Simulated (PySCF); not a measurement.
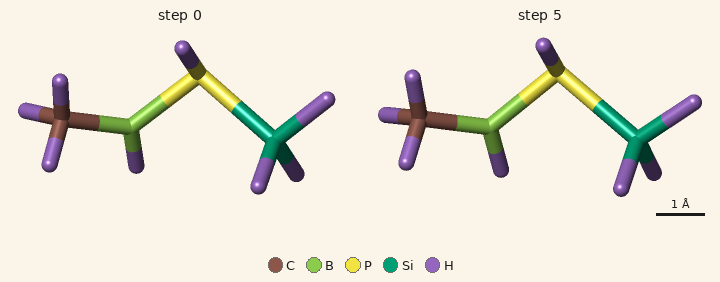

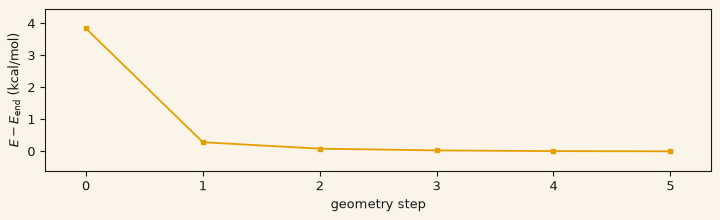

First and last geometry of a relaxation of CH8BPSi, with the history of the run. A stick model, seen from a free direction.

The start comes from GFN2-xTB. Its atoms were then displaced at random by about 0.01 Å.

The calculation used PBE0-D3(BJ)/def2-SVP geometry optimisation, gas phase in PySCF. 

### What do the curves and the structures tell?

It converged. An H atom moves most after the best rigid fit: 0.21 Å. Largest moves by element: H 0.21 Å, P 0.13 Å, B 0.11 Å, Si 0.07 Å, C 0.05 Å. Some distances before and after: P–Si 2.182 → 2.245 Å, C–H 1.055 → 1.104 Å, H–Si 1.454 → 1.495 Å, B–H 1.173 → 1.213 Å. Bond angles that change, for instance: P–Si–H 105.3° → 108.7°, P–Si–H 116.8° → 114.3°, B–P–H 101.5° → 104.0°. After 5 geometry steps the energy has fallen by 3.84 kcal/mol. The run took 25 s on 1 thread of Intel(R) Xeon(R) Platinum 8175M CPU @ 2.50GHz, with other jobs on the host.
